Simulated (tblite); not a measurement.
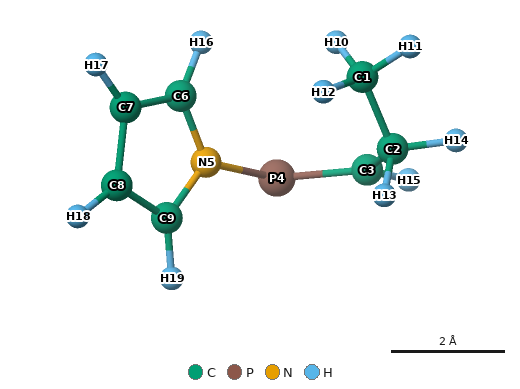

C7H10NP, before the relaxation. A ball-and-stick model, seen at a tilt.

Method: tblite 0.8.0, GFN2-xTB geometry optimisation, gas phase.

```xyz
19

C     1.8840    0.8638    0.1814
C     2.1573   -0.5884    0.3739
C     1.6508   -1.4957   -0.6484
P     0.0578   -1.5761   -1.1418
N    -1.1256   -0.4996   -0.3209
C    -1.3351    0.8193   -0.5172
C    -2.3384    1.2861    0.3020
C    -2.7648    0.1851    1.0367
C    -2.0051   -0.9074    0.6274
H     1.5577    1.0749   -0.8452
H     2.8166    1.4218    0.4260
H     1.1489    1.1783    0.9619
H     1.8446   -0.8692    1.4421
H     3.2889   -0.6935    0.3466
H     2.3385   -2.1633   -1.1638
H    -0.7899    1.4223   -1.1892
H    -2.7059    2.3030    0.3631
H    -3.5570    0.1510    1.7812
H    -2.1331   -1.9029    1.0374
```

**What does the optimiser find from here?**

Over 197 geometry steps the energy falls by 85.4 kJ/mol. The largest move after the best rigid fit is that of H10, 2.73 Å. Largest moves by element: H 2.73 Å, C 1.19 Å, P 0.83 Å, N 0.35 Å. Among the contacts that change: P4–N5 1.798 → 1.727 Å, C2–H13 1.148 → 1.092 Å, C2–H14 1.137 → 1.096 Å, C1–C2 1.490 → 1.528 Å. Bond angles that change, for instance: C3–P4–N5 117.7° → 103.4°, C8–C9–H19 123.0° → 130.4°, N5–C9–H19 128.1° → 120.7°. Among other motions, torsion angles change about C2–C3 by about 85°, P4–N5 by about 50°, C1–C2 by about 40°.

The structure at the end:

```xyz
19

C     2.9649    0.4210    0.4096
C     1.6542   -0.3591    0.4931
C     1.2919   -0.9312   -0.8350
P    -0.1684   -0.9671   -1.6515
N    -1.2732   -0.2624   -0.5274
C    -2.1783    0.7141   -0.8555
C    -2.9701    0.9640    0.2240
C    -2.5585    0.0849    1.2530
C    -1.5250   -0.6540    0.7628
H     3.7769   -0.2224    0.0766
H     3.2227    0.8252    1.3855
H     2.8701    1.2467   -0.2921
H     0.8589    0.2948    0.8575
H     1.7733   -1.1713    1.2193
H     2.1119   -1.3933   -1.3726
H    -2.1625    1.1622   -1.8306
H    -3.7581    1.6887    0.2851
H    -2.9831    0.0116    2.2353
H    -0.9572   -1.4430    1.2163
```

After the run, drawn alike:

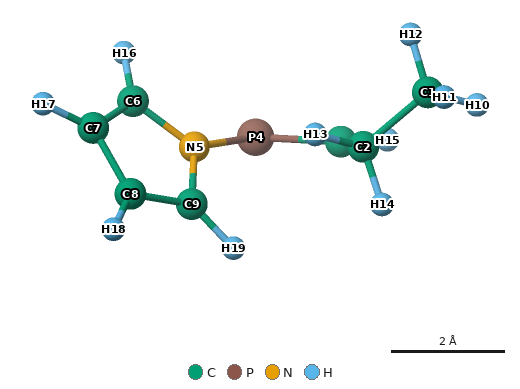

Cost: the GFN2-xTB geometry optimisation behind this (19 atoms in its input) took 1.2 s (wall time) on one thread of Intel Xeon 6975P-C, with a peak memory of 0.18 GiB. The host was shared with other jobs, which can slow a run.
